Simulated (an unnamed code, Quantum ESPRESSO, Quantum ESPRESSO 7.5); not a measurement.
# In2STe, 1 layer in an electric field

Wanted: polarisability and gap of In2STe, 1 layer against a perpendicular field.

Calculated with Quantum ESPRESSO 7.5; plane-wave DFT, LDA, GBRV ultrasoft pseudopotentials (geometry and cross-check by the unnamed code with PAW datasets; geometry under PBE).

## Step 1: The starting structure

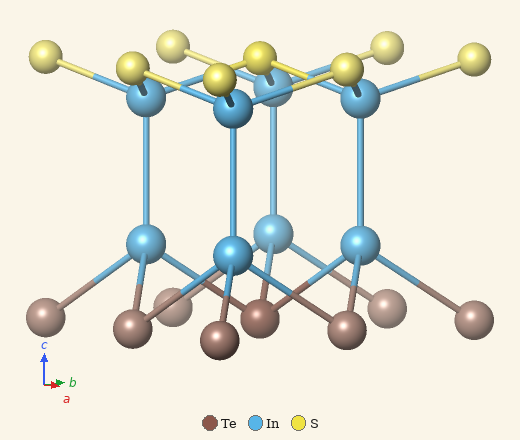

The starting structure, seen from the side, with the c axis up (tellurium brown, indium blue, sulfur yellow). Some periodic images of atoms are drawn too.

The cell holds 4 atoms: 1 Te, 2 In and 1 S. Its edges and angles: a = 4.157 Å, b = 4.157 Å, c = 22.038 Å, α = 90.0°, β = 90.0°, γ = 120.0°. It derives from In2STe. Vacuum lies along c.

## Step 2: Geometry from the unnamed code

A relaxation in the unnamed code fixes the structure of this slab for the runs on it.

input.yaml

```yaml
crystal:
  lattice:
    - [4.1574, 0.0, 0.0]
    - [-2.0787, 3.6004140137, 0.0]
    - [0.0, 0.0, 22.0382444634]
  atoms:
    - { symbol: Te, position: [0.3333333333, 0.6666666667, 0.3856931533] }
    - { symbol: In, position: [0.0, 0.0, 0.4537199636] }
    - { symbol: In, position: [0.0, 0.0, 0.5825868524] }
    - { symbol: S, position: [0.3333333333, 0.6666666667, 0.6143068467] }
kpoints:
  mp_grid: { grid: [6, 6, 1] }
hamiltonian:
  xc: pbe
scf:
  occupations: { method: fermi_dirac, width: 0.05 }
  convergence: { dr2_threshold: 1.0e-08 }
efield:
  axis: 3
  dipole_correction: true
  ramp_position: 0.97
  ramp_width: 0.04
relax:
  f_tol: 0.01
  cell: { fix: [c, alpha, beta] }
output:
  write_potential: true
  write_density: true
  volumetric_format: npy
```

Started as:

```bash
dft run input.yaml --threads 4 --pin off --max-ram 8192MiB --backend cpu --events-out ev --progress --plain --runs-dir out
```

Numbers of over 12 decimals in the logs are rounded to 6 here.

The log of the run:

```text
Warning: relax.cell: scf.convergence.dr2_threshold = 1e-8 eV is looser than the 4e-10 eV advised for a relaxation that steers and ends on the stress (1e-10 eV for each atom of the cell: 4). What an SCF threshold leaves in a stress goes as its square root, and in the free energy as the threshold itself, and one threshold admits the most on a small cell: [figures from the program's tests cut] Set scf.convergence.dr2_threshold to 4e-10 eV or tighter. The threshold is an SCF's pass mark: one that does not reach it within its budget of iterations ends unconverged, or closes short of it on a stop that the run arms, and scf.convergence.dr2_threshold's page says what that costs each kind of run
Engine: dft, aarch64-unknown-linux-gnu
Pseudopotentials: kind: paw
Pseudopotential: Te, paw, valence charge 16, recommended cutoff 420 eV (normal), Te.paw
Pseudopotential: In, paw, valence charge 13, recommended cutoff 420 eV (normal), In.paw
Pseudopotential: S, paw, valence charge 6, recommended cutoff 420 eV (normal), S.paw
Functional definition: PBE
  parameter kappa = 0.804
  parameter beta = 0.066725
  exchange = pbe_x(kappa = kappa, mu = beta*pi^2/3)
  correlation = pbe_c(beta = beta)
Crystal: 4 atoms, lattice volume = 329.876 Å³
Basis set: ecut = 420 eV, 6355 PW (Γ), exchange–correlation on 60×60×300 points (8 copies of the dense FFT grid, shifted against one another)
Bands: 29, of which v1, the nominal top of the filled ones, is band 24 counted from 1 (23 counted from 0)
Symmetry: 6 space group operations
Space group: P3m1 (ITA 156), of the structure as read, at distance tolerance 6.9e-5 Å
k-points: 7 of 36 (time reversal used)
Non-local potential: Te, projectors of the file, l = 0: 2, l = 1: 2, l = 2: 2, l = 3: 2
Non-local potential: In, projectors of the file, l = 0: 2, l = 1: 2, l = 2: 2, l = 3: 2
Non-local potential: S, projectors of the file, l = 0: 2, l = 1: 2, l = 2: 2
PAW form: soft (Blöchl's): semilocal exchange-correlation on the pseudo side does not see the compensation charge
PAW one-centre angular grid: Te, 590 points (default); XC on 64 Gauss nodes
PAW one-centre angular grid: In, 590 points (default); XC on 64 Gauss nodes
PAW one-centre angular grid: S, 110 points (default); XC on 64 Gauss nodes
Initial density: superposition of atomic densities (neutral atoms: chi_scale 0, normalization atom), corrected by the library's trained network
Initial wavefunctions: pseudopotential atomic-orbital guess
Functional: x = pbe(κ = 0.804, μ = 0.219515), c = pbe(β = 0.066725)
SCF iter   1: F=—  HF=-19079.042141 eV  |F-HF|=—  |Δ(HF+E_count)|=         —  Δρ=9.90e-4  dr2=6.79e-3  ethr=1.77e-3  p=0.026 e·Å  D=1.42e-2 V/Å  ΔV_dip=-0.31 eV  dr2_dipole=6.12e-4  V_vac-E_F(+/−)=4.50/4.81 eV  ⟨swp⟩=7.9  Hψ=1066  notcnv=0
efield: sawtooth ramp at fractional position 0.9700 (set: `efield.ramp_position`, or a place that a band, a saddle search or an elastic batch's reference lends), width 0.0400; the density the first Hamiltonian is built on has a dipole p = 0.026 e·Å; the dipole correction subtracts the counter field D = 1.42e-2 V/Å, which shifts the + side's vacuum level by -0.31 eV against the − side's; the planar-averaged density in the ramp window peaks in size at 5.5e-6 e/Å³
preconditioner: auto → Resta (q_TF=auto, 1.979 Å⁻¹)  ε∞=1.9  [insulator: Δε(μ)=0.616 eV  Ē_g=13.274 eV  σ=0.050 eV  W_gap=1.00  n_scr=54 (ndim 8)  ℏωp=12.6 eV  f_vac=0.609  D(μ)=0.01/eV (n_scr^D=0)  ε∞_Penn≈1.9  vacuum switching on, ρ_ref=1.3e-2 e/Å³]
SCF iter   2: F=—  HF=-19079.044570 eV  |F-HF|=—  |Δ(HF+E_count)|=   2.43e-3  Δρ=7.00e-4  dr2=9.45e-3  ethr=1.41e-5  p=0.038 e·Å  D=2.08e-2 V/Å  ΔV_dip=-0.46 eV  dr2_dipole=3.60e-3  V_vac-E_F(+/−)=4.45/4.91 eV  ⟨swp⟩=3.6  Hψ=545  notcnv=0  defer=3
SCF iter   3: F=—  HF=-19079.044660 eV  |F-HF|=—  |Δ(HF+E_count)|=   8.99e-5  Δρ=4.31e-4  dr2=6.29e-3  ethr=1.41e-5  p=0.018 e·Å  D=1.01e-2 V/Å  ΔV_dip=-0.22 eV  dr2_dipole=2.05e-3  V_vac-E_F(+/−)=4.61/4.83 eV  ⟨swp⟩=2.4  Hψ=260  notcnv=0  defer=3
SCF iter   4: F=—  HF=-19079.044726 eV  |F-HF|=—  |Δ(HF+E_count)|=   6.63e-5  Δρ=1.93e-4  dr2=7.92e-4  ethr=1.31e-5  p=0.022 e·Å  D=1.23e-2 V/Å  ΔV_dip=-0.27 eV  dr2_dipole=2.00e-4  V_vac-E_F(+/−)=4.59/4.86 eV  ⟨swp⟩=1.6  Hψ=217  notcnv=0  defer=3
SCF iter   5: F=—  HF=-19079.044888 eV  |F-HF|=—  |Δ(HF+E_count)|=   1.62e-4  Δρ=6.55e-5  dr2=4.72e-5  ethr=1.65e-6  p=0.023 e·Å  D=1.28e-2 V/Å  ΔV_dip=-0.28 eV  dr2_dipole=9.57e-6  V_vac-E_F(+/−)=4.60/4.88 eV  ⟨swp⟩=2.1  Hψ=234  notcnv=0  defer=3
SCF iter   6: F=—  HF=-19079.044897 eV  |F-HF|=—  |Δ(HF+E_count)|=   8.82e-6  Δρ=2.35e-5  dr2=2.00e-6  ethr=9.82e-8  p=0.023 e·Å  D=1.28e-2 V/Å  ΔV_dip=-0.28 eV  dr2_dipole=8.53e-9  V_vac-E_F(+/−)=4.60/4.88 eV  ⟨swp⟩=2.7  Hψ=329  notcnv=0  defer=3
SCF iter   7: F=—  HF=-19079.044779 eV  |F-HF|=—  |Δ(HF+E_count)|=   1.17e-4  Δρ=8.04e-6  dr2=1.99e-7  ethr=4.16e-9  p=0.023 e·Å  D=1.27e-2 V/Å  ΔV_dip=-0.28 eV  dr2_dipole=2.53e-10  V_vac-E_F(+/−)=4.60/4.88 eV  ⟨swp⟩=2.0  Hψ=377  notcnv=0  defer=3
SCF iter   8: F=—  HF=-19079.044780 eV  |F-HF|=—  |Δ(HF+E_count)|=   2.80e-7  Δρ=2.68e-6  dr2=2.76e-8  ethr=4.14e-10  p=0.023 e·Å  D=1.27e-2 V/Å  ΔV_dip=-0.28 eV  dr2_dipole=3.43e-10  V_vac-E_F(+/−)=4.60/4.88 eV  ⟨swp⟩=2.0  Hψ=363  notcnv=0  defer=3
SCF iter   9: F=-19079.044780 eV  HF=-19079.044780 eV  |F-HF|=2.32e-9  |Δ(HF+E_count)|=   3.47e-8  Δρ=4.99e-7  dr2=7.33e-10  ethr=2.08e-11  p=0.023 e·Å  D=1.27e-2 V/Å  ΔV_dip=-0.28 eV  dr2_dipole=5.22e-13  V_vac-E_F(+/−)=4.60/4.88 eV  ⟨swp⟩=9.1  Hψ=1337  notcnv=0
SCF 1 converged in 9 iterations: F = -19079.044780 eV  dr2 = 7.33e-10
  greatest PAW one-centre occupation: 0.998 electrons in one spin orbital (limit 2), on the Te atom at site 0 (counted from 0), in its partial waves of l = 2
relax step   1: F+E_penalty+E_count = -19079.04477967 eV  Δ(F+E_penalty+E_count) = +0.000e0 eV  max|allowed force component| = 1.235e0 eV/Å  Δτ_max = 0.0000 Å  P = +1.037 GPa  Ω = 329.876 Å³  fix = [c, alpha, beta]  reactions: c +0.439 GPa  (9 SCF iters, accepted)
Crystal: 4 atoms, lattice volume = 335.004 Å³
Basis set: ecut = 420 eV, 6451 PW (Γ), exchange–correlation on 60×60×300 points (8 copies of the dense FFT grid, shifted against one another)
Initial density: handed on by an earlier stage of this run
Initial wavefunctions: those handed on with the density
iter 1 solved again at ethr=4.86e-4 eV; its pass at ethr=3.10e-3 eV (dr2=2.34e-1 eV) is discarded
[...]
SCF 3 converged in 9 iterations: F = -19079.268037 eV  dr2 = 1.22e-9
relax step   3: F+E_penalty+E_count = -19079.26803707 eV  Δ(F+E_penalty+E_count) = -2.308e-3 eV  max|allowed force component| = 1.673e-1 eV/Å  Δτ_max = 0.0887 Å  P = -0.226 GPa  Ω = 331.467 Å³  energy of the carried Pulay correction = -1.172e-4 eV  fix = [c, alpha, beta]  reactions: c -0.359 GPa  (9 SCF iters, accepted)
[...]
relax step   4: F+E_penalty+E_count = -19079.27310290 eV  Δ(F+E_penalty+E_count) = -5.066e-3 eV  max|allowed force component| = 1.075e-2 eV/Å  Δτ_max = 0.0383 Å  P = -0.042 GPa  Ω = 331.794 Å³  energy of the carried Pulay correction = -1.411e-4 eV  fix = [c, alpha, beta]  reactions: c -0.028 GPa  (8 SCF iters, accepted)
[...]
relax step   5: F+E_penalty+E_count = -19079.27330283 eV  Δ(F+E_penalty+E_count) = -1.999e-4 eV  max|allowed force component| = 6.674e-3 eV/Å  Δτ_max = 0.0025 Å  P = -0.012 GPa  Ω = 331.130 Å³  energy of the carried Pulay correction = -9.241e-5 eV  fix = [c, alpha, beta]  reactions: c +0.002 GPa  (6 SCF iters, accepted)
Initial wavefunctions: pseudopotential atomic-orbital guess (no wavefunctions were taken with the density)
iter 1 solved again at ethr=5.31e-7 eV; its pass at ethr=3.10e-3 eV (dr2=2.55e-4 eV) is discarded
SCF iter   1: F=—  HF=-19079.272930 eV  |F-HF|=—  |Δ(HF+E_count)|=         —  Δρ=3.46e-5  dr2=9.76e-8  ethr=5.31e-7  p=-0.043 e·Å  D=-2.36e-2 V/Å  ΔV_dip=0.52 eV  dr2_dipole=2.07e-10  V_vac-E_F(+/−)=5.29/4.77 eV  ⟨swp⟩=3.1  Hψ=1578  notcnv=0
efield: sawtooth ramp at fractional position 0.9700 (set: `efield.ramp_position`, or a place that a band, a saddle search or an elastic batch's reference lends), width 0.0400; the density the first Hamiltonian is built on has a dipole p = -0.043 e·Å; the dipole correction subtracts the counter field D = -2.36e-2 V/Å, which shifts the + side's vacuum level by +0.52 eV against the − side's; the planar-averaged density in the ramp window peaks in size at 2.2e-6 e/Å³
eigensolver tolerance schedule: the retry pair's looser diagonalisation over-reported the residual by 2610.03 of it (diagonalisation noise at 0.81 of the residual, at the tolerance the schedule requests for it); recorded, not acted on — ethr = c·dr2/N_el stays at c = 1.0e-1
preconditioner: auto → Resta (q_TF=auto, 1.977 Å⁻¹)  ε∞=1.9  [insulator: Δε(μ)=0.897 eV  Ē_g=13.087 eV  σ=0.050 eV  W_gap=1.00  n_scr=54 (ndim 8)  ℏωp=12.6 eV  f_vac=0.600  D(μ)=0.00/eV (n_scr^D=0)  ε∞_Penn≈1.9  vacuum switching on, ρ_ref=1.2e-2 e/Å³]
SCF iter   2: F=—  HF=-19079.273192 eV  |F-HF|=—  |Δ(HF+E_count)|=   2.62e-4  Δρ=1.73e-5  dr2=2.99e-8  ethr=2.03e-10  p=-0.043 e·Å  D=-2.36e-2 V/Å  ΔV_dip=0.52 eV  dr2_dipole=1.39e-9  V_vac-E_F(+/−)=5.29/4.77 eV  ⟨swp⟩=3.0  Hψ=495  notcnv=0
SCF iter   3: F=—  HF=-19079.273376 eV  |F-HF|=—  |Δ(HF+E_count)|=   1.84e-4  Δρ=4.56e-6  dr2=6.87e-8  ethr=2.08e-11  p=-0.043 e·Å  D=-2.36e-2 V/Å  ΔV_dip=0.52 eV  dr2_dipole=2.35e-8  V_vac-E_F(+/−)=5.29/4.77 eV  ⟨swp⟩=14.9  Hψ=1620  notcnv=0  recentre
SCF iter   4: F=—  HF=-19079.273399 eV  |F-HF|=—  |Δ(HF+E_count)|=   2.31e-5  Δρ=1.46e-6  dr2=1.22e-8  ethr=6.23e-11  p=-0.043 e·Å  D=-2.36e-2 V/Å  ΔV_dip=0.52 eV  dr2_dipole=4.49e-9  V_vac-E_F(+/−)=5.29/4.77 eV  ⟨swp⟩=2.7  Hψ=267  notcnv=0
SCF iter   5: F=-19079.273404 eV  HF=-19079.273402 eV  |F-HF|=1.50e-6  |Δ(HF+E_count)|=   3.40e-6  Δρ=6.19e-7  dr2=5.09e-10  ethr=2.08e-11  p=-0.043 e·Å  D=-2.36e-2 V/Å  ΔV_dip=0.52 eV  dr2_dipole=1.24e-11  V_vac-E_F(+/−)=5.29/4.77 eV  ⟨swp⟩=9.9  Hψ=1251  notcnv=0
SCF 6 converged in 5 iterations: F = -19079.273404 eV  dr2 = 5.09e-10
relax step   6: F+E_penalty+E_count = -19079.27340385 eV  Δ(F+E_penalty+E_count) = -1.010e-4 eV  max|allowed force component| = 6.670e-3 eV/Å  Δτ_max = 0.0000 Å  P = -0.013 GPa  Ω = 331.130 Å³  fix = [c, alpha, beta]  reactions: c +0.001 GPa  stress off target by 2.03e-2 GPa on what of the cell is left free  SCF on the basis re-selected at this cell (its energy is not comparable with the rows above)  (5 SCF iters)
basis re-selected at this cell: Δ(F+E_penalty+E_count) = -1.010e-4 eV, ΔP = -0.001 GPa vs the last step (what re-selecting the basis moved, of the pressure what is left beyond the Pulay correction that the steps carried, after the strain that the cell walked since its last selection, with what the two solves' SCF thresholds leave and, on support functions, any second-order correction that the steps lacked; it is no m [...]
WARN: The output density's exchange-correlation potential varies sharply where the density is thin. Do not read a vacuum level from v_tot or v_xc, or from such a field of the output density. On a cell that repeats whose density bears no net charge and no dipole along the vacuum's axis use v_es (v_loc + v_h of the components); under efield.dipole_correction with no amplitude use v_es + v_field, which holds any externa [...]
SCF converged after 5 iterations
Free energy (F): -19079.273404 eV
Harris-Foulkes:  -19079.273402 eV  (|F-HF|=1.50e-6)
Internal energy: -19079.273394 eV  (E = F + TS)
E sigma→0 (E₀):  -19079.273399 eV
Entropy (-TS):   -0.000010 eV (-0.003 meV/atom)
Fermi energy:    -0.546176 eV
Dipole field:    D = -0.023600 V/Å  (p = -0.043187 e·Å, saw-weighted, corrected)
Work function:   Φ+ = 5.2947 eV   Φ− = 4.7746 eV
Levels:          The Fermi level and band energies are counted from a zero that moves with the ramp; work functions are not
--- Per-component energies (eV) ---
  E_band       = -773.190879
  E_kinetic    = 770.104782
  E_local      = -27079.224066  (includes V_loc(G=0)·N_el)
  E_nonlocal   = 452.800326
  E_hartree    = 13231.575628
  E_xc         = -650.231632
  E_vxc        = -387.669981  (∫ρ·V_xc dr)
  E_paw        = -13572.811239  (= ΣΔE_a)
  E_vpaw       = -992.212684  (= ΣTr[D̂ρ^β])
  E_aug_tail   = -0.000136  (compensation charges beyond the density's cutoff)
  E_efield     = 0.000510  (sawtooth field / dipole correction)
  E_vefield    = -0.143283  (∫n·V_field dr)
  E_ewald      = 7768.512434
  E_smearing   = -0.000010  (= −TS)
  E_closure    = -0.000000  (closes the sum)
  Σ components = -19079.273404   (vs F -19079.273404, Δ=0.00e0)
--- Forces (eV/Å), atoms counted from 1 ---
  atom   1  Te     0.00000000     0.00000000    -0.00047296
  atom   2  In    -0.00000000    -0.00000000    -0.00188627
  atom   3  In    -0.00000000    -0.00000000     0.00667069
  atom   4  S      0.00000000     0.00000000    -0.00431010
  max |Σ_I F_I| component: 1.36e-6 eV/Å
--- Stress (GPa, compression-positive) ---
       -0.020256      -0.000000       0.000000
       -0.000000      -0.020256       0.000000
        0.000000       0.000000       0.001328
  P = ⅓ Tr σ = -0.0131 GPa (-0.131 kbar)
--- Band table (eV; the first three rows and the last of 7) ---
  k-point 0: bands = [... 20 lower, -2.6481, -1.4684, -1.0119, -1.0119, -0.1154, 1.7000, 3.1922, 3.1922, ... 1 higher]
  k-point 1: bands = [... 20 lower, -2.8730, -2.3819, -1.3758, -1.3418, 0.6714, 1.9806, 2.9102, 3.4692, ... 1 higher]
  k-point 2: bands = [... 20 lower, -3.2665, -2.9278, -1.9452, -1.6776, 0.7531, 1.2510, 2.8768, 3.2673, ... 1 higher]
  k-point 6: bands = [... 20 lower, -3.8743, -3.0041, -2.4587, -2.4128, 1.1930, 1.4096, 2.7654, 3.6601, ... 1 higher]
--- Relaxed structure (5 steps of the walk, 5 accepted, 1 SCFs on fresh bases) ---
  F+E_penalty+E_count = -19079.27340385 eV   max|allowed force component| = 6.670e-3 eV/Å   (the final SCF, on the basis selected at the relaxed cell)
  cell:  # Å, volume = 331.1298 Å³
    - [4.165291, 5.840442613360752e-19, 0]
    - [-2.082645, 3.607248, 0]
    - [0, 0, 22.0382444634]
  atoms:
    - { symbol: Te, position: [0.333333, 0.666667, 0.382392] }
    - { symbol: In, position: [0, -3.7007434155248937e-17, 0.450248] }
    - { symbol: In, position: [0, -3.700743415524894e-17, 0.578436] }
    - { symbol: S, position: [0.333333, 0.666667, 0.625230] }
```

The job ended after 14 s (4 threads of Arm Neoverse V1, shared host; peak memory 0.64 GiB).

Relaxation path:

```tsv
step	energy less that of the first step (eV)	largest force component (eV/Å)	pressure (GPa)	volume (Å³)
1	0.0000	1.2355	1.04	329.88
2	-0.2209	0.1430	0.07	335.00
3	-0.2233	0.1673	-0.23	331.47
4	-0.2283	0.0107	-0.04	331.79
5	-0.2285	0.0067	-0.01	331.13
6*	-0.2286	0.0067	-0.01	331.13
```

Relaxation steps marked * repeat the geometry before them on a plane-wave basis chosen anew for their cell, so energy and pressure can jump there.

Forces are held to the 6 operations that the run works with; a distortion that breaks them can't arise in this run.

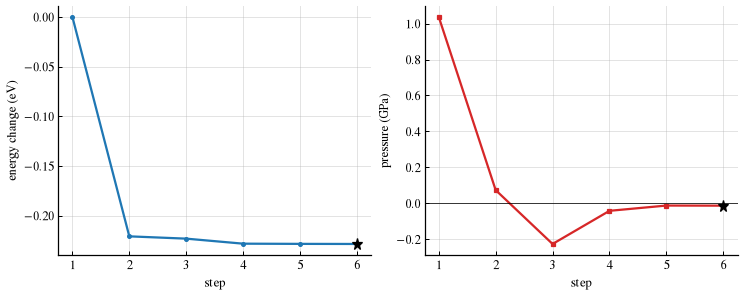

Energy and pressure along the relaxation. Stars mark steps on a basis chosen anew.

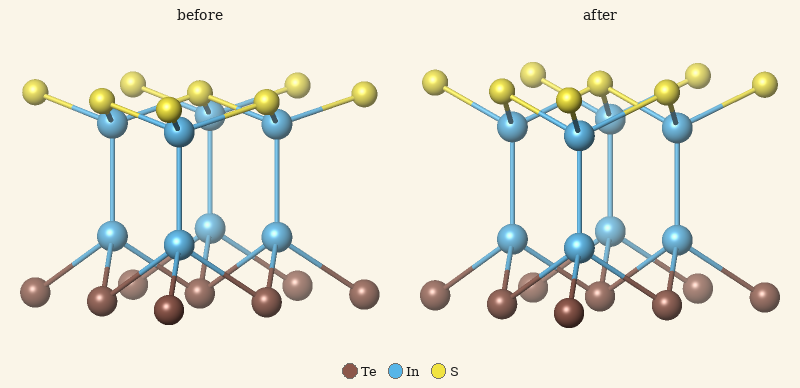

The structure before and after the relaxation, drawn at the same scale.

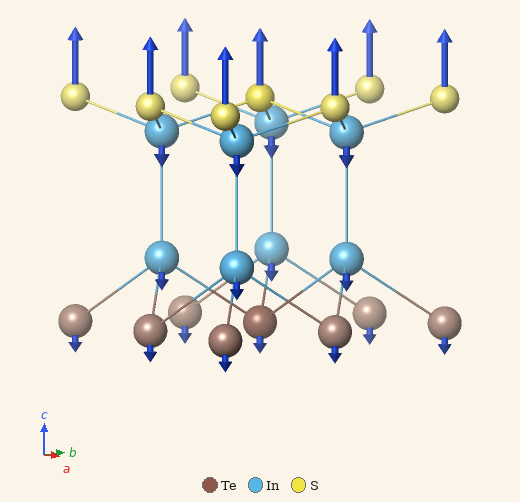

Displacements in the relaxation, exaggerated, measured against the changing cell; the longest in the cell stands for 0.24 Å. Some periodic images of atoms are drawn too.

```tsv
cell as run	before	after	change
a (Å)	4.157	4.165	+0.2 %
b (Å)	4.157	4.165	+0.2 %
```

The atoms that moved most (Å, along periodic axes as changes of fractional coordinates times the final cell, across vacuum about the mean position):

```tsv
atom	dx	dy	dz	length
S4	0.000	0.000	0.241	0.241
In3	0.000	0.000	-0.091	0.091
In2	0.000	0.000	-0.077	0.077
Te1	0.000	0.000	-0.073	0.073
```

Final coordinates:

```cif
data_structure
_symmetry_space_group_name_H-M 'P 1'
_symmetry_Int_Tables_number 1
_cell_length_a 4.1653
_cell_length_b 4.1653
_cell_length_c 22.0382
_cell_angle_alpha 90.000
_cell_angle_beta 90.000
_cell_angle_gamma 120.000
_cell_volume 331.13
loop_
_atom_site_label
_atom_site_type_symbol
_atom_site_fract_x
_atom_site_fract_y
_atom_site_fract_z
_atom_site_occupancy
Te1 Te 0.33333 0.66667 0.38239 1
In2 In 0.00000 0.00000 0.45025 1
In3 In 0.00000 0.00000 0.57844 1
S4 S 0.33333 0.66667 0.62523 1
```

Read from the output:

| Quantity | Value |
| --- | --- |
| free energy | -19079.2734 eV |
| Fermi energy | -0.5462 eV |
| gap by band count | 0.8966 eV |
| symmetry operations | 6 |
| dipole along the normal | -0.04319 e·Å |
| vacuum level at the upper face over a Fermi level inside the gap | 5.295 eV |
| vacuum level at the lower face over a Fermi level inside the gap | 4.775 eV |

(Part 1 of 6 ends here.)

[Logs are printed without paths, hosts, clocks, repeated set-up lines and the standing remarks that a program may print on its own settings, such as how far it seeks lower states.]

[Hosts, paths, dates, database ids (printed as entryN), source tags and the programs' standing remarks are cut or masked in the printed files.]

[Maps of the electrostatic potential energy from the unnamed code leave out the sawtooth potential of an applied field or a dipole correction, so their vacuum need not be flat; planar profiles and work functions include it.]
